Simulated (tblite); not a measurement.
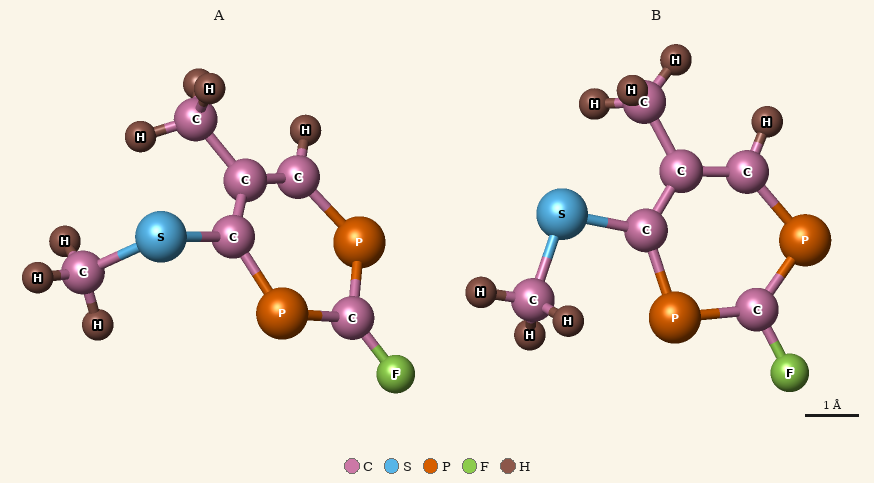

Two geometries of C₆H₇FP₂S, drawn at one scale. One is the start of a relaxation, the other its converged end. The picture is a ball-and-stick view, seen from a free direction.

Computed with GFN2-xTB geometry optimisation, gas phase in tblite. 

Which one is relaxed?

Answer. Structure B is the relaxed one. An H atom moves most after the best rigid fit: 1.88 Å. Largest moves by element: H 1.88 Å, S 1.28 Å, P 0.98 Å, F 0.83 Å, C 0.67 Å. Some distances before and after: P–P 2.878 → 3.196 Å, C–S 1.823 → 1.767 Å, C–H 1.126 → 1.090 Å, C–C 1.376 → 1.403 Å. Among the angles between lasting bonds that change: P–C–P 111.5° → 134.5°, C–P–C 117.4° → 99.9°, C–P–C 116.0° → 101.4°. Groups turn about C–S by about 90°. After 148 geometry steps the energy has fallen by 32.2 kcal/mol.

Timing: the GFN2-xTB geometry optimisation behind this (17 atoms in its input) took 0.99 s (wall time) on one thread of AMD EPYC 9R45, with a peak memory of 0.18 GiB. The host was shared with other jobs.
